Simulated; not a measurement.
**Geometry relaxation, with input and output: C₃H₆O₃**

C₃H₆O₃, SMILES CCO.O=C=O, computed with RKS r2SCAN-D4/def2-TZVPP.

Figures and captions count atoms from 1; the log counts them from 0 in places.

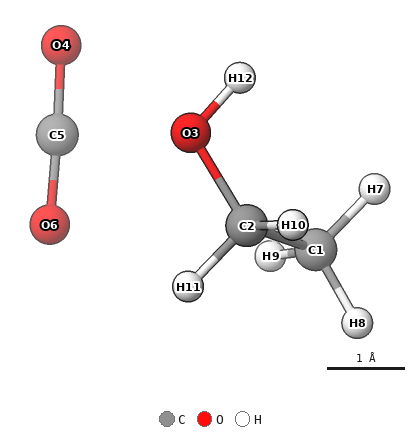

Fig. 1: The starting structure (ball-and-stick view, seen at a tilt; atoms are numbered from 1 in the order of the input). Bond lengths as drawn: C–C 1.52 Å, C–H 1.11 to 1.12 Å, C–O 1.17 to 1.42 Å and H–O 0.98 Å.

## The input
```yaml
crystal:
  periodic: [false, false, false]
  atoms:
    - { symbol: C, position_ang: [0.29493089, -0.89952202, 2.15782116] }
    - { symbol: C, position_ang: [1.04079482, 0.2875823, 1.56017904] }
    - { symbol: O, position_ang: [1.29323471, 0.15059455, 0.16760952] }
    - { symbol: O, position_ang: [-0.35045648, -0.5289827, -2.17146848] }
    - { symbol: C, position_ang: [-0.89769507, 0.0803616, -1.32972704] }
    - { symbol: O, position_ang: [-1.51454608, 0.6810656, -0.52964419] }
    - { symbol: H, position_ang: [0.88251556, -1.83736179, 2.05404172] }
    - { symbol: H, position_ang: [0.10630534, -0.74803986, 3.24057283] }
    - { symbol: H, position_ang: [-0.68263113, -1.04576292, 1.65595603] }
    - { symbol: H, position_ang: [1.98945138, 0.46735069, 2.12357074] }
    - { symbol: H, position_ang: [0.43074024, 1.20919412, 1.66052925] }
    - { symbol: H, position_ang: [1.78247581, -0.68220956, 0.03196941] }
basis:
  gaussian: { orbitals: def2-TZVPP }
hamiltonian:
  xc: r2scan
  dispersion: d4
relax:
  f_tol: 0.002
  max_steps: 150
```

Run on 4 threads of Intel Xeon @ 2.50GHz (Skylake/Cascade Lake), 32 GiB of memory available, shared host.

Launch command:
```bash
dft run input.yaml --threads 4 --pin off --max-ram 10240MiB --backend cpu --events-out ev --progress --plain --runs-dir out
```

## The program's output
```
The last accepted step is kept in [file] (removed where the run ends without a failure and the disk answers)
Engine: dft, x86_64-unknown-linux-gnu
Functional definition: r2SCAN
  parameter k0 = 0.174
  parameter k1 = 0.065
  parameter a1 = 4.9479
  exchange = r2scan_x(k0 = k0, k1 = k1, a1 = a1)
  correlation = r2scan_c
1347 factors; their error is unknown
mean field evaluation 1: about -9337.3451 eV, gradient 8.2e1 eV
mean field evaluation 2: about -9321.0993 eV, gradient 1.2e2 eV
mean field evaluation 4: about -9349.6908 eV, gradient 6.6e0 eV
mean field evaluation 8: about -9349.7804 eV, gradient 2.9e-1 eV
mean field evaluation 16: about -9349.7571 eV, gradient 7.5e-4 eV
mean field -9349.75710724 eV, -343.5972361982 hartree, gradient 8.3e-5 eV, S^2 0.000000; 0 other end points of the search recorded, 0 dependent functions left out
the calculation of the forces begins
reference -9349.75711861 eV, -343.5972366158 hartree; 24, 24 occupied and 246, 246 virtual orbitals, 1347 factors
relax step   1: F+E_penalty+E_count = -9349.80920417 eV  Δ(F+E_penalty+E_count) = +0.000e0 eV  max|allowed force component| = 9.448e-1 eV/Å  Δτ_max = 0.0000 Å  (32 SCF iters, accepted)
these checks for a lower state are left out or cut short: starts, cluster_reference, orbital_swaps, neighbouring_geometries, increment
1347 factors; their error is unknown
mean field -9349.80523866 eV, -343.5990049951 hartree, gradient 1.8e-5 eV, S^2 0.000000; 0 other end points of the search recorded, 0 dependent functions left out
[... from here on the field's lines of each further geometry are left out, up to the last ...]
relax step   2: F+E_penalty+E_count = -9349.85688896 eV  Δ(F+E_penalty+E_count) = -4.768e-2 eV  max|allowed force component| = 2.754e-1 eV/Å  Δτ_max = 0.0579 Å  (36 SCF iters, accepted)
relax step   3: F+E_penalty+E_count = -9349.86121510 eV  Δ(F+E_penalty+E_count) = -4.326e-3 eV  max|allowed force component| = 9.214e-2 eV/Å  Δτ_max = 0.0207 Å  (35 SCF iters, accepted)
relax step   4: F+E_penalty+E_count = -9349.86142969 eV  Δ(F+E_penalty+E_count) = -2.146e-4 eV  max|allowed force component| = 1.132e-1 eV/Å  Δτ_max = 0.0187 Å  (34 SCF iters, accepted)
relax step   5: F+E_penalty+E_count = -9349.86214492 eV  Δ(F+E_penalty+E_count) = -7.152e-4 eV  max|allowed force component| = 7.301e-2 eV/Å  Δτ_max = 0.0231 Å  (35 SCF iters, accepted)
relax step   6: F+E_penalty+E_count = -9349.86233561 eV  Δ(F+E_penalty+E_count) = -1.907e-4 eV  max|allowed force component| = 3.434e-2 eV/Å  Δτ_max = 0.0086 Å  (36 SCF iters, accepted)
relax step   7: F+E_penalty+E_count = -9349.86253755 eV  Δ(F+E_penalty+E_count) = -2.019e-4 eV  max|allowed force component| = 2.343e-2 eV/Å  Δτ_max = 0.0214 Å  (35 SCF iters, accepted)
relax step   8: F+E_penalty+E_count = -9349.86259335 eV  Δ(F+E_penalty+E_count) = -5.581e-5 eV  max|allowed force component| = 1.543e-2 eV/Å  Δτ_max = 0.0099 Å  (35 SCF iters, accepted)
relax step   9: F+E_penalty+E_count = -9349.86262496 eV  Δ(F+E_penalty+E_count) = -3.160e-5 eV  max|allowed force component| = 9.367e-3 eV/Å  Δτ_max = 0.0114 Å  (35 SCF iters, accepted)
relax step  10: F+E_penalty+E_count = -9349.86263608 eV  Δ(F+E_penalty+E_count) = -1.112e-5 eV  max|allowed force component| = 6.511e-3 eV/Å  Δτ_max = 0.0052 Å  (36 SCF iters, accepted)
relax step  11: F+E_penalty+E_count = -9349.86264299 eV  Δ(F+E_penalty+E_count) = -6.910e-6 eV  max|allowed force component| = 3.997e-3 eV/Å  Δτ_max = 0.0076 Å  (35 SCF iters, accepted)
relax step  12: F+E_penalty+E_count = -9349.86264287 eV  Δ(F+E_penalty+E_count) = +1.227e-7 eV  max|allowed force component| = 4.744e-3 eV/Å  Δτ_max = 0.0055 Å  (35 SCF iters, rejected (line search))
relax step  13: F+E_penalty+E_count = -9349.86264577 eV  Δ(F+E_penalty+E_count) = -2.780e-6 eV  max|allowed force component| = 1.397e-3 eV/Å  Δτ_max = 0.0027 Å  (36 SCF iters, accepted)
the calculation of the forces begins
reference -9349.81121974 eV, -343.5992247959 hartree; 24, 24 occupied and 246, 246 virtual orbitals, 1347 factors
relax step  14: F+E_penalty+E_count = -9349.86264623 eV  Δ(F+E_penalty+E_count) = -4.607e-7 eV  max|allowed force component| = 1.070e-3 eV/Å  Δτ_max = 0.0020 Å  (37 SCF iters, accepted)
1347 factors; their error is unknown
mean field evaluation 128: about -9349.8392 eV, gradient 3.0e-1 eV
```

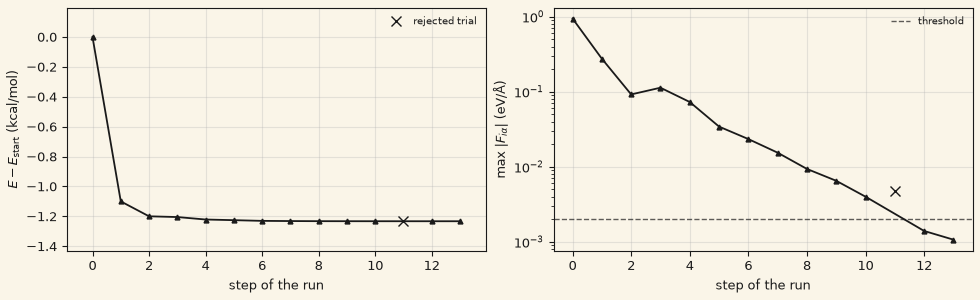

Fig. 2: Progress of the relaxation, step by step (the first geometry is step 0 here and step 1 in the log).

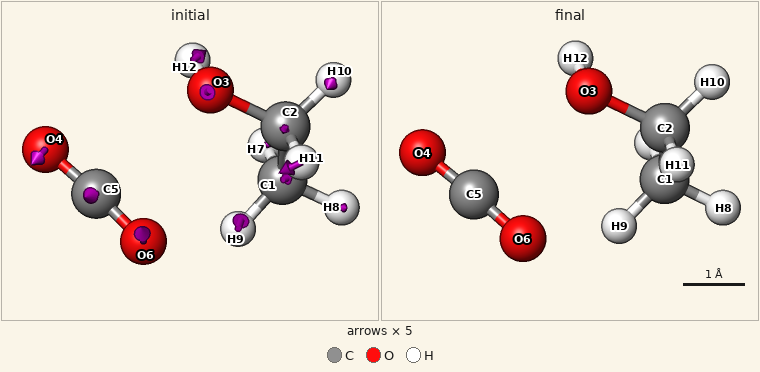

Fig. 3: Before (left) and after (right) the relaxation, at one scale (ball-and-stick view, seen at a tilt). The pink arrows give the displacements, magnified 5 times. The atom that moves furthest after the best rigid fit is H7 (0.12 Å). Largest moves by element: H 0.12 Å, O 0.11 Å, C 0.09 Å. Among the contacts that change: C2–H10 1.118 → 1.098 Å, C1–H7 1.112 → 1.094 Å, O3–H12 0.975 → 0.962 Å, O4–C5 1.174 → 1.162 Å. Over 13 geometry steps the energy falls by 1.23 kcal/mol. The largest force component goes from 0.94 to 0.0011 eV/Å. The line search rejected the trial step at point 11 (counted from 0) and went back. (Atoms are counted from 1 in the order of the input.)

```
mean field -9349.81120837 eV, -343.5992243778 hartree, gradient 1.2e-5 eV, S^2 0.000000; 1 other end points of the search recorded, 0 dependent functions left out
the calculation of the forces begins
reference -9349.81121974 eV, -343.5992247959 hartree; 24, 24 occupied and 246, 246 virtual orbitals, 1347 factors
Total energy: -9349.86265761 eV, -343.6011151025 hartree
Atom 0 at     0.321020    -0.919386     2.199468 Å, force    -0.000506    -0.000594     0.000348 eV/Å
Atom 1 at     1.015372     0.268705     1.565120 Å, force    -0.000131     0.000470    -0.000348 eV/Å
Atom 2 at     1.277499     0.070338     0.175329 Å, force     0.000313    -0.001070     0.000425 eV/Å
Atom 3 at    -0.420937    -0.480263    -2.226302 Å, force    -0.000001     0.000553     0.000270 eV/Å
Atom 4 at    -0.927404     0.146125    -1.389422 Å, force    -0.000479    -0.000295     0.000303 eV/Å
Atom 5 at    -1.482222     0.771582    -0.581586 Å, force     0.000367    -0.000180    -0.000620 eV/Å
Atom 6 at     0.948235    -1.813982     2.147292 Å, force    -0.000059     0.000230    -0.000053 eV/Å
Atom 7 at     0.107934    -0.725027     3.253249 Å, force     0.000079     0.000018    -0.000170 eV/Å
Atom 8 at    -0.621538    -1.129029     1.690880 Å, force     0.000214     0.000114     0.000106 eV/Å
Atom 9 at     1.947008     0.502131     2.096692 Å, force     0.000183     0.000028     0.000060 eV/Å
Atom 10 at     0.378665     1.153624     1.609098 Å, force     0.000098     0.000019     0.000003 eV/Å
Atom 11 at     1.831488    -0.710548     0.081590 Å, force    -0.000078     0.000708    -0.000324 eV/Å
Dipole moment:     0.168104    -0.199859     0.329774 e Å
```

## Trajectory as extended XYZ (Å, eV, eV/Å), 14 frames, from step=1 to step=14
```
12
Properties=species:S:1:pos:R:3:forces:R:3 step=1 energy=-9349.80920
C     0.2949   -0.8995    2.1578   -0.1797  -0.3334   0.0813
C     1.0408    0.2876    1.5602   -0.0191   0.4670   0.6612
O     1.2932    0.1506    0.1676    0.3324  -0.6010  -0.0544
O    -0.3505   -0.5290   -2.1715   -0.5699   0.6743   0.9448
C    -0.8977    0.0804   -1.3297   -0.1828  -0.0134  -0.0952
O    -1.5145    0.6811   -0.5296    0.7256  -0.6539  -0.8766
H     0.8825   -1.8374    2.0540   -0.2686   0.4636   0.0349
H     0.1063   -0.7480    3.2406    0.1108  -0.0293  -0.5340
H    -0.6826   -1.0458    1.6560    0.4868   0.0781   0.2315
H     1.9895    0.4674    2.1236   -0.4437  -0.1221  -0.3549
H     0.4307    1.2092    1.6605    0.3018  -0.4698  -0.0979
H     1.7825   -0.6822    0.0320   -0.2935   0.5399   0.0594
12
Properties=species:S:1:pos:R:3:forces:R:3 step=2 energy=-9349.85689
C     0.3059   -0.9045    2.1708   -0.0527  -0.0944   0.0560
C     1.0412    0.2844    1.5785   -0.0132   0.1309   0.2754
O     1.2944    0.1336    0.1865    0.1091  -0.1824  -0.1236
O    -0.3844   -0.5224   -2.1952   -0.0021   0.0848   0.1390
C    -0.9217    0.0947   -1.3684   -0.1356  -0.0171  -0.0704
O    -1.5257    0.7038   -0.5817    0.1452  -0.0627  -0.0634
H     0.8977   -1.8258    2.0722   -0.0806   0.1550   0.0102
H     0.1153   -0.7473    3.2398    0.0243  -0.0228  -0.1494
H    -0.6568   -1.0577    1.6690    0.1515   0.0347   0.0643
H     1.9835    0.4660    2.1257   -0.1585  -0.0425  -0.1182
H     0.4327    1.1933    1.6658    0.0993  -0.1563  -0.0345
H     1.7931   -0.6838    0.0584   -0.0867   0.1727   0.0147
12
Properties=species:S:1:pos:R:3:forces:R:3 step=3 energy=-9349.86122
C     0.3065   -0.9066    2.1754    0.0086   0.0000  -0.0144
C     1.0322    0.2803    1.5740   -0.0155   0.0113   0.0921
O     1.2834    0.1215    0.1797    0.0034  -0.0168  -0.0412
O    -0.3800   -0.5167   -2.1863    0.0551  -0.0112  -0.0070
C    -0.9139    0.1032   -1.3618   -0.0850  -0.0242  -0.0560
O    -1.5103    0.7158   -0.5747    0.0231   0.0378   0.0542
H     0.9034   -1.8181    2.0825    0.0084  -0.0119   0.0007
H     0.1145   -0.7443    3.2383   -0.0018   0.0067   0.0082
H    -0.6490   -1.0676    1.6744   -0.0132  -0.0030  -0.0081
H     1.9709    0.4692    2.1109    0.0126  -0.0016  -0.0095
H     0.4220    1.1811    1.6532   -0.0080   0.0115  -0.0120
H     1.7954   -0.6835    0.0558    0.0124   0.0015  -0.0069
12
Properties=species:S:1:pos:R:3:forces:R:3 step=4 energy=-9349.86143
C     0.3060   -0.9088    2.1775    0.0089   0.0351   0.0321
C     1.0292    0.2812    1.5801    0.0227  -0.0612  -0.1132
O     1.2742    0.1168    0.1799   -0.0028   0.0525   0.0454
O    -0.3929   -0.5221   -2.1956    0.0552  -0.0385  -0.0466
C    -0.9153    0.1024   -1.3678   -0.0607   0.0209   0.0195
O    -1.4929    0.7222   -0.5722   -0.0135   0.0279   0.0246
H     0.9057   -1.8186    2.0854    0.0065  -0.0032   0.0004
H     0.1120   -0.7453    3.2397   -0.0110  -0.0128   0.0195
H    -0.6483   -1.0712    1.6742   -0.0006   0.0033  -0.0042
H     1.9728    0.4705    2.1081   -0.0115  -0.0064   0.0046
H     0.4200    1.1828    1.6558   -0.0113  -0.0007   0.0020
H     1.8046   -0.6757    0.0561    0.0182  -0.0170   0.0160
12
Properties=species:S:1:pos:R:3:forces:R:3 step=5 energy=-9349.86214
C     0.3093   -0.9108    2.1819    0.0055   0.0139   0.0062
C     1.0302    0.2771    1.5781    0.0196  -0.0201  -0.0730
O     1.2842    0.1084    0.1808   -0.0201   0.0202   0.0402
O    -0.3999   -0.5157   -2.1977    0.0153   0.0061   0.0093
C    -0.9269    0.1122   -1.3745   -0.0371  -0.0109  -0.0214
O    -1.5081    0.7353   -0.5836    0.0254   0.0056   0.0112
H     0.9133   -1.8187    2.0991    0.0015  -0.0051   0.0011
H     0.1083   -0.7418    3.2422   -0.0031  -0.0024   0.0066
H    -0.6416   -1.0805    1.6744   -0.0033  -0.0041  -0.0019
H     1.9695    0.4740    2.1105   -0.0028   0.0000   0.0088
H     0.4158    1.1760    1.6457   -0.0057   0.0029   0.0050
H     1.8211   -0.6812    0.0645    0.0049  -0.0059   0.0078
12
Properties=species:S:1:pos:R:3:forces:R:3 step=6 energy=-9349.86234
C     0.3110   -0.9122    2.1849    0.0006  -0.0015  -0.0022
C     1.0282    0.2754    1.5759    0.0057   0.0047  -0.0343
O     1.2826    0.1045    0.1799   -0.0065  -0.0058   0.0258
O    -0.4043   -0.5130   -2.2020    0.0080   0.0103   0.0135
C    -0.9274    0.1167   -1.3777   -0.0294  -0.0085  -0.0144
O    -1.5032    0.7423   -0.5847    0.0237  -0.0006   0.0011
H     0.9179   -1.8187    2.1063   -0.0005  -0.0025   0.0012
H     0.1084   -0.7398    3.2446    0.0010   0.0017  -0.0018
H    -0.6390   -1.0874    1.6773   -0.0011  -0.0038   0.0002
H     1.9664    0.4769    2.1087    0.0009   0.0024   0.0049
H     0.4106    1.1724    1.6415   -0.0014   0.0014   0.0049
H     1.8239   -0.6828    0.0665   -0.0011   0.0023   0.0013
12
Properties=species:S:1:pos:R:3:forces:R:3 step=7 energy=-9349.86254
C     0.3147   -0.9158    2.1898   -0.0067  -0.0121  -0.0001
C     1.0225    0.2721    1.5702   -0.0061   0.0139   0.0078
O     1.2802    0.0905    0.1774    0.0164  -0.0234   0.0027
O    -0.4144   -0.5051   -2.2078   -0.0100   0.0134   0.0113
C    -0.9288    0.1290   -1.3813   -0.0007  -0.0060  -0.0006
O    -1.4918    0.7603   -0.5835    0.0111  -0.0073  -0.0120
H     0.9301   -1.8179    2.1236   -0.0025   0.0067  -0.0005
H     0.1066   -0.7336    3.2470    0.0020   0.0009  -0.0074
H    -0.6320   -1.1063    1.6810    0.0061   0.0005   0.0037
H     1.9575    0.4866    2.1037    0.0004   0.0033  -0.0011
H     0.3965    1.1642    1.6277    0.0030  -0.0041   0.0008
H     1.8339   -0.6898    0.0735   -0.0130   0.0143  -0.0047
12
Properties=species:S:1:pos:R:3:forces:R:3 step=8 energy=-9349.86259
C     0.3166   -0.9174    2.1926   -0.0019  -0.0068  -0.0016
C     1.0202    0.2710    1.5687   -0.0060   0.0083   0.0154
O     1.2803    0.0842    0.1774    0.0087  -0.0105  -0.0064
O    -0.4208   -0.5003   -2.2137   -0.0043   0.0046   0.0010
C    -0.9297    0.1344   -1.3845    0.0041  -0.0019   0.0061
O    -1.4861    0.7671   -0.5834    0.0007  -0.0019  -0.0063
H     0.9362   -1.8167    2.1312   -0.0011   0.0028   0.0001
H     0.1061   -0.7313    3.2485    0.0012   0.0007  -0.0032
H    -0.6283   -1.1144    1.6832    0.0027   0.0007   0.0014
H     1.9536    0.4919    2.1026    0.0005   0.0014  -0.0018
H     0.3905    1.1605    1.6220    0.0011  -0.0018  -0.0021
H     1.8362   -0.6946    0.0769   -0.0058   0.0044  -0.0026
12
Properties=species:S:1:pos:R:3:forces:R:3 step=9 energy=-9349.86262
C     0.3183   -0.9188    2.1946    0.0016   0.0031  -0.0008
C     1.0173    0.2700    1.5662   -0.0006  -0.0023   0.0094
O     1.2804    0.0769    0.1762    0.0002   0.0057  -0.0061
O    -0.4236   -0.4938   -2.2163   -0.0032   0.0000  -0.0052
C    -0.9288    0.1402   -1.3845    0.0087  -0.0022   0.0055
O    -1.4812    0.7728   -0.5806   -0.0057   0.0023  -0.0009
H     0.9424   -1.8153    2.1384    0.0004   0.0001   0.0002
H     0.1053   -0.7285    3.2491   -0.0005  -0.0004   0.0011
H    -0.6246   -1.1227    1.6844   -0.0002   0.0001  -0.0001
H     1.9490    0.4981    2.1003   -0.0012  -0.0004  -0.0019
H     0.3836    1.1569    1.6137   -0.0006  -0.0013  -0.0015
H     1.8371   -0.7016    0.0798    0.0011  -0.0047   0.0003
12
Properties=species:S:1:pos:R:3:forces:R:3 step=10 energy=-9349.86264
C     0.3193   -0.9191    2.1961    0.0027   0.0046  -0.0007
C     1.0166    0.2697    1.5661    0.0008  -0.0046  -0.0001
O     1.2802    0.0745    0.1761   -0.0026   0.0065  -0.0026
O    -0.4242   -0.4899   -2.2197   -0.0010  -0.0002  -0.0034
C    -0.9286    0.1424   -1.3861    0.0052  -0.0012   0.0041
O    -1.4805    0.7735   -0.5807   -0.0040   0.0018  -0.0005
H     0.9449   -1.8146    2.1415    0.0005  -0.0012   0.0005
H     0.1057   -0.7276    3.2502   -0.0006  -0.0004   0.0018
H    -0.6231   -1.1253    1.6860   -0.0010  -0.0003  -0.0005
H     1.9479    0.5001    2.0996   -0.0013  -0.0006  -0.0006
H     0.3814    1.1556    1.6115   -0.0006  -0.0001   0.0000
H     1.8355   -0.7051    0.0808    0.0020  -0.0043   0.0019
12
Properties=species:S:1:pos:R:3:forces:R:3 step=11 energy=-9349.86264
C     0.3207   -0.9195    2.1984    0.0015   0.0014  -0.0019
C     1.0155    0.2689    1.5650    0.0014  -0.0014  -0.0022
O     1.2793    0.0709    0.1754   -0.0040   0.0030   0.0026
O    -0.4226   -0.4834   -2.2233    0.0000  -0.0006  -0.0026
C    -0.9280    0.1458   -1.3879    0.0024  -0.0017   0.0003
O    -1.4815    0.7740   -0.5813   -0.0017   0.0019   0.0019
H     0.9481   -1.8139    2.1462    0.0002  -0.0014   0.0004
H     0.1066   -0.7257    3.2520    0.0001   0.0006   0.0007
H    -0.6213   -1.1290    1.6888   -0.0010  -0.0006  -0.0003
H     1.9465    0.5024    2.0977    0.0003  -0.0002   0.0003
H     0.3786    1.1536    1.6085   -0.0004   0.0010   0.0000
H     1.8334   -0.7098    0.0818    0.0013  -0.0019   0.0008
12
Properties=species:S:1:pos:R:3:forces:R:3 step=12 energy=-9349.86264 accepted=F
C     0.3212   -0.9194    2.1995   -0.0016  -0.0001   0.0016
C     1.0151    0.2689    1.5651   -0.0002  -0.0008  -0.0047
O     1.2769    0.0704    0.1751    0.0021  -0.0028   0.0023
O    -0.4206   -0.4797   -2.2268    0.0004   0.0010   0.0014
C    -0.9265    0.1462   -1.3892   -0.0026   0.0008   0.0013
O    -1.4811    0.7711   -0.5808    0.0008  -0.0012  -0.0027
H     0.9485   -1.8138    2.1474    0.0005   0.0003  -0.0003
H     0.1082   -0.7250    3.2533    0.0000  -0.0002  -0.0001
H    -0.6214   -1.1293    1.6911    0.0000   0.0002   0.0000
H     1.9468    0.5025    2.0963    0.0009   0.0005   0.0007
H     0.3782    1.1537    1.6089   -0.0002   0.0003   0.0011
H     1.8298   -0.7113    0.0814   -0.0001   0.0020  -0.0005
12
Properties=species:S:1:pos:R:3:forces:R:3 step=13 energy=-9349.86265
C     0.3208   -0.9194    2.1989   -0.0002   0.0001   0.0004
C     1.0155    0.2689    1.5652   -0.0001  -0.0004  -0.0014
O     1.2781    0.0709    0.1754   -0.0002  -0.0004   0.0007
O    -0.4215   -0.4818   -2.2250   -0.0003   0.0007   0.0000
C    -0.9276    0.1458   -1.3888    0.0002  -0.0006   0.0006
O    -1.4819    0.7723   -0.5814    0.0001  -0.0001  -0.0007
H     0.9480   -1.8140    2.1466    0.0001   0.0000   0.0000
H     0.1075   -0.7254    3.2527    0.0000   0.0000   0.0001
H    -0.6216   -1.1288    1.6900    0.0000   0.0001   0.0000
H     1.9470    0.5021    2.0971    0.0002   0.0000   0.0002
H     0.3788    1.1538    1.6092    0.0000   0.0002   0.0002
H     1.8320   -0.7101    0.0816    0.0001   0.0004  -0.0001
12
Properties=species:S:1:pos:R:3:forces:R:3 step=14 energy=-9349.86265
C     0.3210   -0.9194    2.1995   -0.0005  -0.0006   0.0003
C     1.0154    0.2687    1.5651   -0.0001   0.0005  -0.0003
O     1.2775    0.0703    0.1753    0.0003  -0.0011   0.0004
O    -0.4209   -0.4803   -2.2263    0.0000   0.0006   0.0003
C    -0.9274    0.1461   -1.3894   -0.0005  -0.0003   0.0003
O    -1.4822    0.7716   -0.5816    0.0004  -0.0002  -0.0006
H     0.9482   -1.8140    2.1473   -0.0001   0.0002  -0.0001
H     0.1079   -0.7250    3.2532    0.0001   0.0000  -0.0002
H    -0.6215   -1.1290    1.6909    0.0002   0.0001   0.0001
H     1.9470    0.5021    2.0967    0.0002   0.0000   0.0001
H     0.3787    1.1536    1.6091    0.0001   0.0000   0.0000
H     1.8315   -0.7105    0.0816   -0.0001   0.0007  -0.0003
```

## Summary

| quantity | value |
| --- | --- |
| outcome | converged |
| total energy | −9349.8627 eV |
| mean-field energy | −9349.8112 eV |
| SCF solution under orbital rotations | stable |
| largest force (length of the vector) at the end | 0.001 eV/Å |
| wall time | 91 s (CPU time 5.6 min) |
| peak memory | 0.39 GiB |
